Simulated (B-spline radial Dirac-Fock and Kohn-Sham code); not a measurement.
Einsteinium in charge state +3 (Es³⁺) ([Rn] 5f9 7p1), which is not the ground configuration. Level of theory: Dirac–Fock ΔSCF (average of configuration, Fermi nucleus, Breit and QED terms, no correlation); calculated with a B-spline radial atomic code. Open shells are averaged over j.

Before looking at the plot, say what to expect. Its caption: Bars give the relaxation, Breit and QED contributions (eV) to the binding energies of the deepest subshells, counted from the Koopmans value, on an axis that is logarithmic beyond ±1 eV.

For 1s (bound by 138.44 keV) relaxation contributes −112 eV, the Breit interaction −622 eV and QED −334 eV, so Breit is the largest correction there. For 4p3/2 the three are −17.0 eV, −2.7 eV and −0.55 eV. Relaxation is largest in size for 1s.

The computed plot:

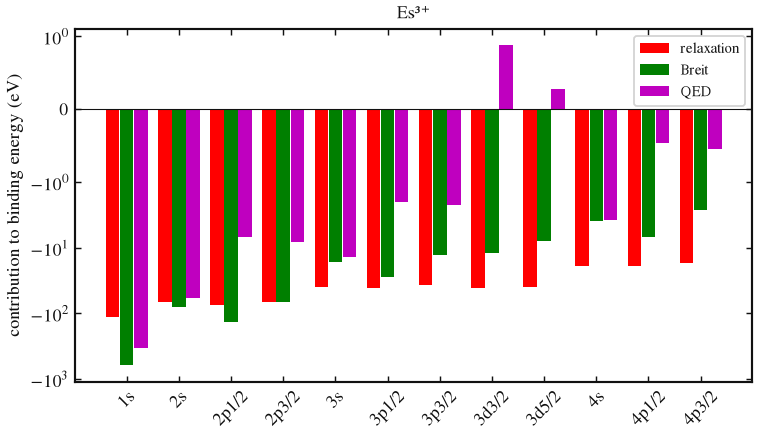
